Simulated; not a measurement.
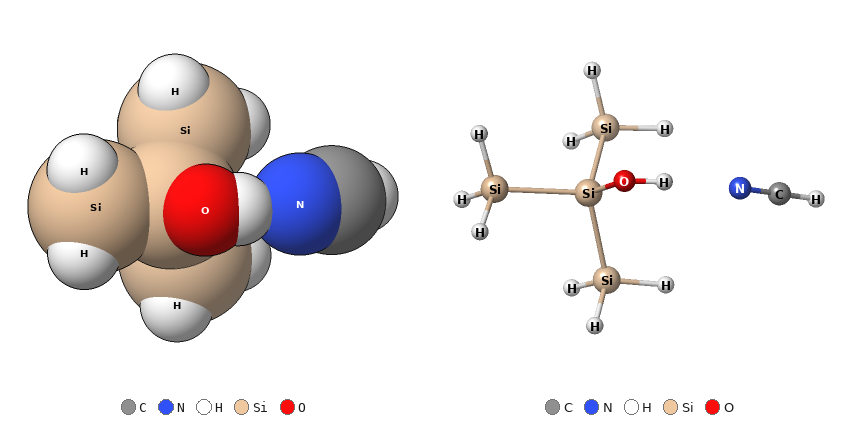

Source: calculation with the program.

Two views of one molecule.

Description:

The species is CH₁₁NOSi₄. SMILES: `C#N.O[Si]([SiH3])([SiH3])[SiH3]`. Judged by distances it falls into 2 fragments: CHN, H10OSi4. It has no ring. Among its groups: nitrile, Si–H bond, Si–O bond. Coordination: 1 C linear; 4 Si tetrahedral; 1 O bent.

The PBE0-D4/def2-TZVP relaxation behind this (18 atoms in its input) took 28 s on one NVIDIA H100 GPU, with 4 threads (processor not recorded). The GPU was shared, and the program was a development build.
